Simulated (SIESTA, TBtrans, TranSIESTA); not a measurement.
# 3 layers of CaO(001) between Ta(100) leads (relaxed at zero bias, lead layers held): electron transport, part 4 of 4

A study of how the conductance of 3 layers of CaO(001) between Ta(100) leads (relaxed at zero bias, lead layers held) changes with the level of theory. The current runs along the third cell vector; the first and last atoms are layers of the leads.

SIESTA 5.4.2, TranSIESTA 5.4.2 and TBtrans 5.4.2; PBE, numerical atomic orbitals (DZP), PseudoDojo norm-conserving files converted to PSML; other levels are named step by step (the session's first sound run).

So far, conductance (G₀): step 5 (transmission at zero bias) 3.8e-4; step 7 (case periodic cell) 3.6e-4; step 9 (case basis SZP, periodic cell) 6.7e-4.

### Step 10. The junction at zero bias, case functional LDA, periodic cell

This step: LDA, numerical atomic orbitals (DZP), PseudoDojo norm-conserving files converted to PSML; periodic run of the junction (SIESTA 5.4.2).

Changed here: functional LDA, periodic cell. The functional moves the levels of the channel against the Fermi level. The electrode was run again at this level first.

The input, DEV.fdf:

```
SystemLabel DEV
NumberOfAtoms 19
NumberOfSpecies 3
%block ChemicalSpeciesLabel
  1 73 Ta
  2 8 O
  3 20 Ca
%endblock ChemicalSpeciesLabel
LatticeConstant 1.0 Ang
%block LatticeVectors
  3.320000 0.000000 0.000000
  0.000000 3.320000 0.000000
  0.000000 0.000000 29.200000
%endblock LatticeVectors
AtomicCoordinatesFormat Ang
%block AtomicCoordinatesAndAtomicSpecies
  0.000000 0.000000 0.830000 1
  1.660000 1.660000 2.490000 1
  0.000000 0.000000 4.150000 1
  1.660000 1.660000 5.810000 1
  -0.000000 0.000000 7.495063 1
  1.660000 1.660000 8.896353 1
  1.660000 1.660000 11.256348 2
  0.000000 -0.000000 11.194615 3
  -0.000000 0.000000 13.771556 2
  1.660000 1.660000 13.765145 3
  1.660000 1.660000 16.281261 2
  -0.000000 0.000000 16.329992 3
  1.660000 1.660000 18.628203 1
  0.000000 0.000000 20.027564 1
  1.660000 1.660000 21.724215 1
  0.000000 0.000000 23.390000 1
  1.660000 1.660000 25.050000 1
  0.000000 0.000000 26.710000 1
  1.660000 1.660000 28.370000 1
%endblock AtomicCoordinatesAndAtomicSpecies
XC.Functional LDA
XC.Authors PW92
PAO.BasisSize DZP
PAO.EnergyShift 0.01 Ry
PAO.SplitNorm 0.15
Mesh.Cutoff 300 Ry
ElectronicTemperature 300 K
Spin non-polarized
MaxSCFIterations 200
SCF.MustConverge true
SCF.DM.Tolerance 0.0001
SCF.H.Tolerance 0.001 eV
SCF.Mixer.Method Pulay
SCF.Mixer.Weight 0.05
SCF.Mixer.History 10
WriteMullikenPop 1
%block kgrid.MonkhorstPack
  8 0 0 0.0
  0 8 0 0.0
  0 0 2 0.0
%endblock kgrid.MonkhorstPack
%block TS.Elecs
  Left
  Right
%endblock TS.Elecs
%block TS.Elec.Left
  HS ELEC.TSHS
  DM-init bulk
  chemical-potential Left
  semi-inf-direction -A3
  electrode-position 1
  bulk true
  Eta 0.0001 eV
  Out-of-core true
  tbt.Out-of-core false
%endblock TS.Elec.Left
%block TS.Elec.Right
  HS ELEC.TSHS
  DM-init bulk
  chemical-potential Right
  semi-inf-direction +A3
  electrode-position end -1
  bulk true
  Eta 0.0001 eV
  Out-of-core true
  tbt.Out-of-core false
%endblock TS.Elec.Right
%block TS.ChemPots
  Left
  Right
%endblock TS.ChemPots
%block TS.ChemPot.Left
  mu V/2
  contour.eq
    begin
      C-Left
      T-Left
    end
%endblock TS.ChemPot.Left
%block TS.Contour.C-Left
  part circle
  from -90.0 eV + V/2 to -10 kT + V/2
  points 40
  method g-legendre
%endblock TS.Contour.C-Left
%block TS.Contour.T-Left
  part tail
  from prev to inf
  points 10
  method g-fermi
%endblock TS.Contour.T-Left
%block TS.ChemPot.Right
  mu -V/2
  contour.eq
    begin
      C-Right
      T-Right
    end
%endblock TS.ChemPot.Right
%block TS.Contour.C-Right
  part circle
  from -90.0 eV - V/2 to -10 kT - V/2
  points 40
  method g-legendre
%endblock TS.Contour.C-Right
%block TS.Contour.T-Right
  part tail
  from prev to inf
  points 10
  method g-fermi
%endblock TS.Contour.T-Right
TS.Elecs.Neglect.Principal true
TS.Contours.Eq.Pole 2.5 eV
%block TS.Contours.nEq
  neq
%endblock TS.Contours.nEq
%block TS.Contour.nEq.neq
  part line
  from -|V|/2 - 5 kT to |V|/2 + 5 kT
  delta 0.02 eV
  method mid-rule
%endblock TS.Contour.nEq.neq
Diag.ParallelOverK true
SaveElectrostaticPotential true
DM.UseSaveDM true
SolutionMethod diagon
TS.HS.Save true
```

Command:

```bash
OMP_NUM_THREADS=1 mpirun -n 4 siesta DEV.fdf > lda.scf0.out
```

Output:

```text
[...]
initatomlists: Number of atoms, orbitals, and projectors:     19   313   509
siesta: k-grid: Number of k-points = 77
Attempting to read DM from file... Failed...
InitMesh: MESH = 36 x 36 x 320 = 414720
[...]
iscf     Eharris(eV)        E_KS(eV)     FreeEng(eV)     dDmax    Ef(eV) dHmax(eV)
[...]
scf:   25   -27547.702710   -27547.702709   -27547.738016  0.000593 -3.827163  0.002265
   scf:   26   -27547.702709   -27547.702709   -27547.738016  0.000040 -3.827167  0.001654
   scf:   27   -27547.702709   -27547.702709   -27547.738017  0.000105 -3.827081  0.001168
   scf:   28   -27547.702709   -27547.702709   -27547.738017  0.000054 -3.827048  0.000621
[...]
SCF Convergence by DM+H criterion
max |DM_out - DM_in|         :     0.0000542875
max |H_out - H_in|      (eV) :     0.0006209982
SCF cycle converged after 28 iterations
siesta:         Total =  -27547.702709
siesta:         Fermi =      -3.827048
Job completed
```

Run time: 90 s. Hardware: 4 MPI ranks of Arm Neoverse V2, shared host; peak memory 1.1 GiB.

The potential energy less E_F, planar mean oscillates, so the rows of the table below give means over windows of 2 Å about each position, cut where the curve ends. Its first 14 maxima inside the range that stand out by 2 % of the span (Å: eV): 1.6: -6.57, 3.3: -6.58, 5.0: -6.66, 6.7: -6.23, 8.2: -11.3, 10.0: -2.02, 12.5: -1.66, 15.1: -1.68, 17.4: -2.01, 19.3: -11.4, 20.9: -6.09, 22.6: -6.72, 24.2: -6.60, 25.9: -6.60. Its first 14 minima: 0.8: -20.0, 2.5: -19.9, 4.1: -19.8, 5.8: -20.0, 7.5: -20.2, 8.9: -20.6, 11.2: -23.2, 13.8: -23.3, 16.3: -23.2, 18.6: -20.6, 20.0: -20.3, 21.7: -20.0, 23.4: -19.9, 25.1: -19.8.

Electrostatic, planar mean. The potential energy less E_F, planar mean by z; means over each step:

| z (Å) | potential energy less E_F, planar mean (eV) |
| --- | --- |
| 0 | -14.1 |
| 2 | -13.3 |
| 4 | -12.2 |
| 6 | -12.2 |
| 8 | -16.3 |
| 10 | -8.05 |
| 12 | -8.81 |
| 14 | -11.2 |
| 16 | -11.0 |
| 18 | -9.82 |
| 20 | -13.5 |
| 22 | -12.5 |
| 24 | -13.7 |
| 26 | -14.0 |
| 28 | -12.8 |

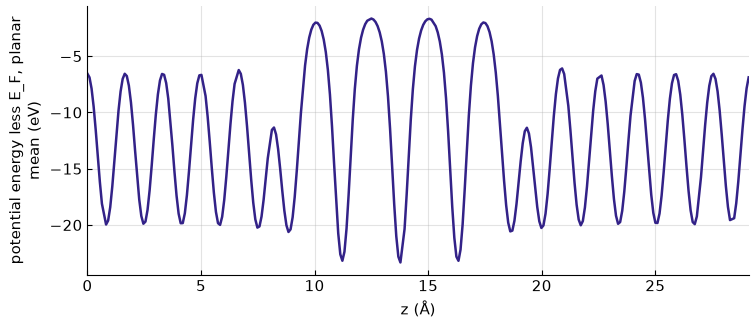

Potential energy less E_F, planar mean, plotted against z.

Counted from each run's Fermi level, the end layer's on-site energies lie 0.033 eV from those of the bulk electrode, a small step on average. The largest force on an atom between the electrode layers is 0.44 eV/Å.

### Step 11. Transmission at zero bias, case functional LDA, periodic cell

This step: LDA, numerical atomic orbitals (DZP), PseudoDojo norm-conserving files converted to PSML; Hamiltonian of the periodic cell between leads' self-energies (TBtrans 5.4.2).

The input, TBT.fdf:

```
TS.Voltage 0 eV
TBT.HS DEV.TSHS
%block TBT.k
  16 0 0 0.0
  0 16 0 0.0
  0 0 1 0.0
%endblock TBT.k
%block TBT.Contour.line
  from -0.62 eV to 0.62 eV
  delta 0.04 eV
  method mid-rule
%endblock TBT.Contour.line
TBT.T.Bulk true
TBT.DOS.Gf true
TBT.T.Eig 0
TBT.Elecs.Eta 0.0001 eV
%include DEV.fdf
```

Command:

```bash
OMP_NUM_THREADS=1 mpirun -n 4 tbtrans TBT.fdf > lda.tbt0.out
```

Output:

```text
[set-up: chosen lines alone; mixer, timer, moment and ruler lines and repeats of a warning are left out throughout]
                           *  WELCOME TO TBtrans  *
reinit: Reading from file TBT.fdf
reinit: System Label: DEV
tbt: Number of transport k-points = 130
tbt: Electronic temperature (reference)             =  300.0000 K
tbt: No applied bias
tbt:           >> Electrodes <<
tbt: >> Left
tbt:   Chemical shift                               =    0.000000 eV
tbt:   Electronic temperature                       =  300.000000 K
[...]
tbt:   Chemical shift                               =    0.000000 eV
tbt:   Electronic temperature                       =  300.000000 K
tbt:   Electrode self-energy imaginary Eta          =  0.1000E-03 eV
ts:              >> TBtrans contour <<
 Left principal cell is perfect!
 Right principal cell is perfect!
Region (11): [A]-device
  [ 5 -- 15 ]
  [ 1 -- 4 ]
  [ 16 -- 19 ]
  [ 12 -- 15 ]
Region (3): [TRI] device region
tbt: [memory] sum of electrode and sparse: 10.361 MB
tbt: Estimated file size of DEV.TBT.nc: 4.866 MB
[...]
Currents (ensure entire Fermi function window):
Left -> Right, V [V] / I [A]:  0.00000     V /  0.00000     A
Left -> Right, V [V] / P [W]:  0.00000     V /  0.00000     W
```

The job ended after 49 s (4 MPI ranks; peak memory 0.22 GiB).

One spin. Transmission against energy, zero at the Fermi level:

```csv
energy (eV),transmission
-0.600,3.0e-4
-0.520,0.0146
-0.480,3.4e-4
-0.320,0.00148
-0.200,4.1e-4
-0.080,3.8e-4
0.000,4.7e-4
0.080,4.8e-4
0.200,5.9e-4
0.240,0.00218
0.320,5.9e-4
0.480,0.00359
0.520,0.0102
0.600,0.00383
```

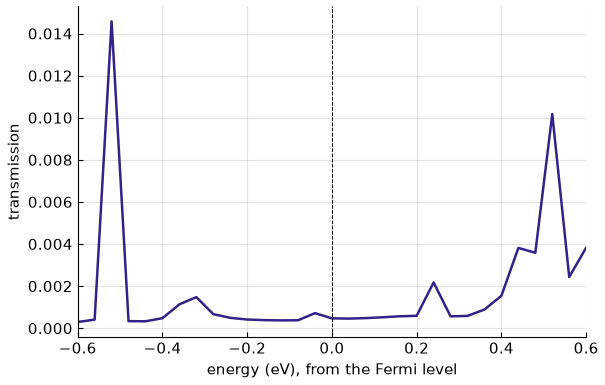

Transmission, plotted against energy.

The conductance is 5.1e-4 G0, 35 % over that of the case PBE, DZP. Per area that is a resistance of 2.79 Ω µm².

### Step 12. Self-consistent junction, 0 V (run 2)

This step: PBE, numerical atomic orbitals (DZP), PseudoDojo norm-conserving files converted to PSML; periodic run of the junction (SIESTA 5.4.2).

 The transverse mesh named in this case acts in the transmission step alone.

Changes to DEV.fdf since step 10:

```diff
@@ -36,4 +36,4 @@
 %endblock AtomicCoordinatesAndAtomicSpecies
-XC.Functional LDA
-XC.Authors PW92
+XC.Functional GGA
+XC.Authors PBE
 PAO.BasisSize DZP
```

Command:

```bash
OMP_NUM_THREADS=1 mpirun -n 4 siesta DEV.fdf > dense.scf0.out
```

Output:

```text
[...]
initatomlists: Number of atoms, orbitals, and projectors:     19   313   509
siesta: k-grid: Number of k-points = 77
Attempting to read DM from file... Failed...
InitMesh: MESH = 36 x 36 x 320 = 414720
[...]
iscf     Eharris(eV)        E_KS(eV)     FreeEng(eV)     dDmax    Ef(eV) dHmax(eV)
[...]
scf:   25   -27531.542550   -27531.542550   -27531.578184  0.000149 -3.626399  0.002704
   scf:   26   -27531.542551   -27531.542551   -27531.578185  0.000029 -3.626397  0.001943
   scf:   27   -27531.542555   -27531.542553   -27531.578185  0.000139 -3.626457  0.000622
   scf:   28   -27531.542554   -27531.542554   -27531.578185  0.000015 -3.626452  0.000540
[...]
SCF Convergence by DM+H criterion
max |DM_out - DM_in|         :     0.0000148353
max |H_out - H_in|      (eV) :     0.0005402038
SCF cycle converged after 28 iterations
siesta:         Total =  -27531.542554
siesta:         Fermi =      -3.626452
Job completed
```

It took 91 s on 4 MPI ranks; peak memory 1.1 GiB.

The potential energy less E_F, planar mean oscillates, so the rows of the table below give means over windows of 2 Å about each position, cut where the curve ends. Its first 14 maxima inside the range that stand out by 2 % of the span (Å: eV): 1.6: -6.95, 3.3: -6.97, 5.0: -7.04, 6.7: -6.60, 8.2: -11.7, 10.0: -2.37, 12.5: -2.10, 15.1: -2.13, 17.4: -2.36, 19.3: -11.7, 20.9: -6.46, 22.6: -7.09, 24.2: -6.98, 25.9: -6.98. Its first 14 minima: 0.8: -20.3, 2.5: -20.3, 4.1: -20.2, 5.8: -20.4, 7.5: -20.6, 8.9: -21.0, 11.2: -23.6, 13.8: -23.8, 16.3: -23.6, 18.6: -20.9, 20.0: -20.6, 21.7: -20.4, 23.4: -20.3, 25.1: -20.2.

Electrostatic, planar mean. Table of potential energy less E_F, planar mean by z; means over each step:

```csv
z (Å),"potential energy less E_F, planar mean (eV)"
0,-14.4
2,-13.6
4,-12.5
6,-12.5
8,-16.7
10,-8.39
12,-9.22
14,-11.6
16,-11.4
18,-10.2
20,-13.9
22,-12.8
24,-14.1
26,-14.3
28,-13.2
```

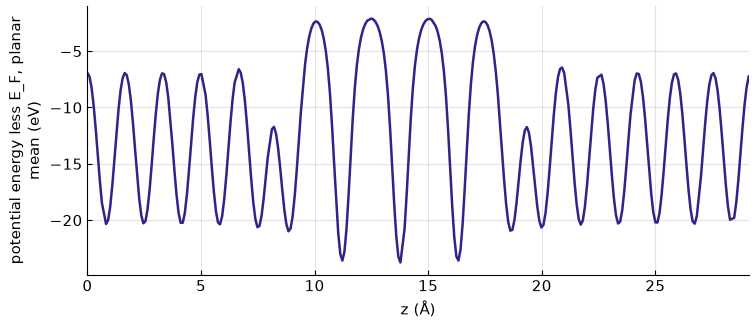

Potential energy less E_F, planar mean against z.

Counted from each run's Fermi level, the end layer's on-site energies lie 0.028 eV from those of the bulk electrode, a small step on average.

### Step 13. Transmission at zero bias

This step: PBE, numerical atomic orbitals (DZP), PseudoDojo norm-conserving files converted to PSML; Hamiltonian of the periodic cell between leads' self-energies (TBtrans 5.4.2).

Changes to TBT.fdf since step 11:

```diff
@@ -3,4 +3,4 @@
 %block TBT.k
-  16 0 0 0.0
-  0 16 0 0.0
+  32 0 0 0.0
+  0 32 0 0.0
   0 0 1 0.0
```

Command:

```bash
OMP_NUM_THREADS=1 mpirun -n 4 tbtrans TBT.fdf > dense.tbt0.out
```

Output:

```text
[set-up: chosen lines alone; mixer, timer, moment and ruler lines and repeats of a warning are left out throughout]
                           *  WELCOME TO TBtrans  *
reinit: Reading from file TBT.fdf
reinit: System Label: DEV
tbt: Number of transport k-points = 514
tbt: Electronic temperature (reference)             =  300.0000 K
tbt: No applied bias
tbt:           >> Electrodes <<
tbt: >> Left
tbt:   Chemical shift                               =    0.000000 eV
tbt:   Electronic temperature                       =  300.000000 K
[...]
tbt:   Chemical shift                               =    0.000000 eV
tbt:   Electronic temperature                       =  300.000000 K
tbt:   Electrode self-energy imaginary Eta          =  0.1000E-03 eV
ts:              >> TBtrans contour <<
 Left principal cell is perfect!
 Right principal cell is perfect!
Region (11): [A]-device
  [ 5 -- 15 ]
  [ 1 -- 4 ]
  [ 16 -- 19 ]
  [ 12 -- 15 ]
Region (3): [TRI] device region
tbt: [memory] sum of electrode and sparse: 10.424 MB
tbt: Estimated file size of DEV.TBT.nc: 19.228 MB
[...]
Currents (ensure entire Fermi function window):
Left -> Right, V [V] / I [A]:  0.00000     V /  0.00000     A
Left -> Right, V [V] / P [W]:  0.00000     V /  0.00000     W
```

The job ended after 3.1 min (4 MPI ranks; peak memory 0.24 GiB).

One spin. Table of transmission by energy, zero at the Fermi level:

```csv
energy (eV),transmission
-0.600,3.7e-4
-0.560,0.00154
-0.480,4.4e-4
-0.440,0.00319
-0.320,0.00104
-0.200,3.7e-4
-0.160,6.4e-4
-0.080,2.9e-4
0.000,3.4e-4
0.080,3.2e-4
0.200,3.5e-4
0.320,4.4e-4
0.480,6.8e-4
0.560,8.1e-4
0.600,6.7e-4
```

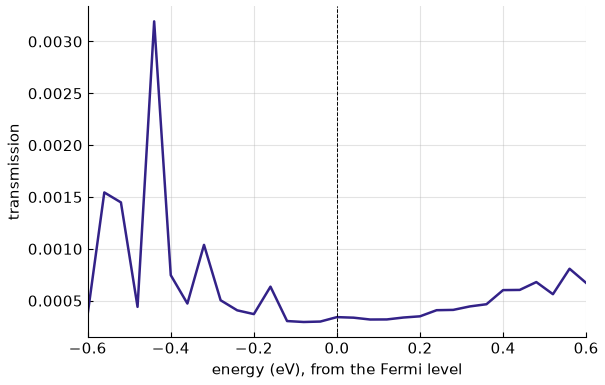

Transmission, plotted against energy.

The conductance is 3.3e-4 G0, 14 % under that of the case PBE, DZP. Per area that is a resistance of 4.37 Ω µm².

### Step 14. Levels compared

This step: transmission of one junction over levels of basis, functional and code, with cost (SIESTA post-processed).

The levels are set side by side. They share one geometry, unless a row names other leads, so they differ by the settings that each row names.

Times from shared hosts. Ladder, by row:

```
                                 level  program  T at E_F, sum over listed spins  conductance (G0)  r.m.s. of T(E) from the first row  core-minutes, all zero-bias steps
                              PBE, DZP  TBtrans                          4.75e-4           3.78e-4                                  0                              18.95
                         periodic cell  TBtrans                          4.58e-4           3.64e-4                            2.68e-4                              10.13
              basis SZP, periodic cell  TBtrans                          0.00113           6.72e-4                           0.005685                               4.75
         functional LDA, periodic cell  TBtrans                          4.69e-4           5.11e-4                           0.002795                              10.01
periodic cell, transverse k mesh 32×32  TBtrans                          3.42e-4           3.25e-4                            7.10e-4                              19.35
```

1e-10 stands for smaller values and for energies where a level's lead has no channel. Transmission against energy, zero at the Fermi level:

```csv
energy (eV),"PBE, DZP",periodic cell,"basis SZP, periodic cell","functional LDA, periodic cell","periodic cell, transverse k mesh …"
-0.600,7.4e-4,2.8e-4,3.8e-4,3.0e-4,3.7e-4
-0.520,0.00361,0.00469,0.00118,0.0146,0.00145
-0.400,4.0e-4,3.9e-4,5.1e-4,4.8e-4,7.5e-4
-0.320,0.00153,0.00134,0.00153,0.00148,0.00104
-0.200,3.4e-4,3.3e-4,3.9e-4,4.1e-4,3.7e-4
-0.120,3.0e-4,2.9e-4,3.7e-4,3.7e-4,3.0e-4
0.000,4.7e-4,4.6e-4,0.00113,4.7e-4,3.4e-4
0.120,3.4e-4,3.4e-4,5.8e-4,5.2e-4,3.2e-4
0.200,3.8e-4,3.9e-4,7.1e-4,5.9e-4,3.5e-4
0.320,3.6e-4,3.6e-4,7.9e-4,5.9e-4,4.4e-4
0.400,8.5e-4,4.1e-4,0.00206,0.00154,6.0e-4
0.480,0.00104,0.00128,0.0151,0.00359,6.8e-4
0.520,8.5e-4,0.00102,0.0162,0.0102,5.6e-4
0.560,6.5e-4,0.00135,0.0163,0.00243,8.1e-4
0.600,5.2e-4,6.4e-4,0.0153,0.00383,6.7e-4
```

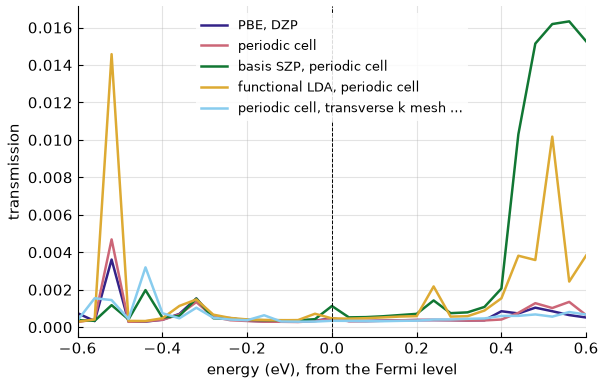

Transmission, plotted against energy.

### Step 15. Summary of results

| Quantity | Value |
| --- | --- |
| conductance, PBE, DZP | 3.8e-4 G₀ |
| conductance, periodic cell | 3.6e-4 G₀ |
| conductance, basis SZP, periodic cell | 6.7e-4 G₀ |
| conductance, functional LDA, periodic cell | 5.1e-4 G₀ |
| conductance, periodic cell, transverse k mesh 32×32 | 3.3e-4 G₀ |
| largest force component left on a free atom in the relaxation shown, at its settings | 0.0512 eV/Å |

The conductance is 3.8e-4 G0 by PBE, DZP and spans 3.3e-4 (periodic cell, transverse k mesh 32×32) to 6.7e-4 G0 (basis SZP, periodic cell) over the 5 levels of the ladder counted here; side tests aren't counted. So the choice decides the result. In the case PBE, DZP the junction passes 0.015 % of what the lead's channels allow, which is tunnelling. Among rungs that give a conductance the cost spans 4.8 to 19 core-minutes on shared hosts, where costs within about 30 % count as alike and the number of cycles enters too; among the ladder's rungs the cheapest within 10 % of the conductance by PBE, DZP is periodic cell, a match at the Fermi level that need not hold over the whole curve. In the case basis SZP, periodic cell T(E) doesn't run one way near the Fermi level; it lies from 3.7e-4 to 0.0011 within 0.08 eV. T(E) is not on one transverse mesh throughout (16×16 and 32×32), so differences between cases hold the meshes' errors too. TranSIESTA warns that the electrodes have fewer than the 20 k-points along the current that it recommends. The first level has open boundaries; rungs on a periodic cell are best compared with each other, since against an open run the change of boundary enters too. The barrier is strained to the lead's lattice, with one termination and registry; semilocal functionals give it too small a gap. Spin-orbit coupling is left out. Of the session's 17 records, 4 are not shown: repeated electrode runs and relaxations, cycles of the same form as earlier ones, some side tests of settings, or summaries that rest on unsound runs.

[Logs are printed without paths, hosts, clocks, repeated set-up lines and the standing remarks that a program may print on its own settings, such as how far it seeks lower states.]

[Hosts, paths, dates, database ids (printed as entryN), source tags and the programs' standing remarks are cut or masked in the printed files.]

[The hand estimate by Mott's formula is printed only where it lies within 25 % of the full integral.]
